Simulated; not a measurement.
# Transmission over the surface Brillouin zone: Σ3(111) grain boundary in fcc Rh with vacancy (substitutional)

Electrons pass Σ3(111) grain boundary in fcc Rh with vacancy (substitutional) along the stacking direction (PBE). Each point is one wave vector in the plane, which is kept on the way through; one spin is counted, at the Fermi level. The mesh has 26 × 26 points. The cell repeats in the plane, so there is one such atom to every 13 Å².

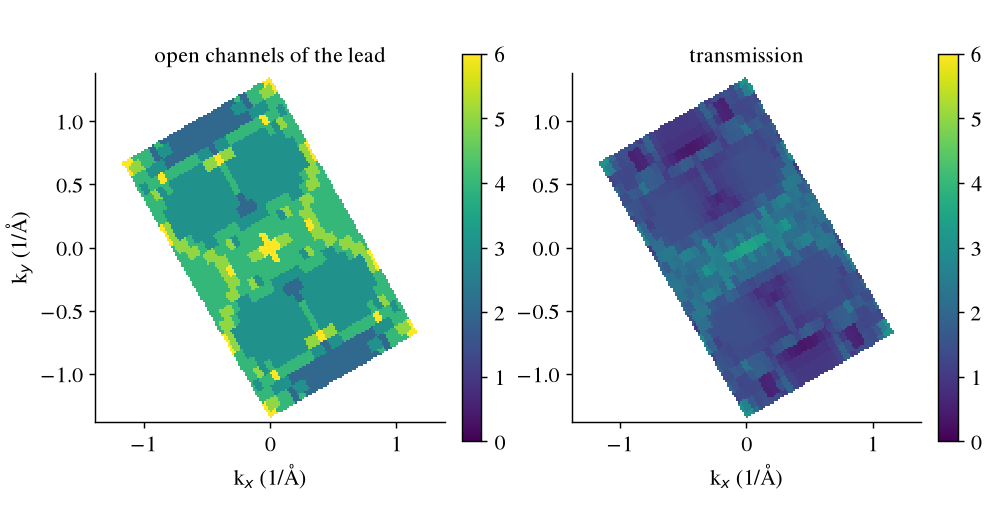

Averaged over the zone the lead offers 3.51 channels a cell and 1.6 pass, 45 %.

Unless a measurement is named, the values are calculated.

Measured cost: 21 min on 4 threads of Arm Neoverse V1, shared host (SCF and transmission, PBE, Rh, 39 atoms, k-mesh 11×11×1, cutoff 420 eV).
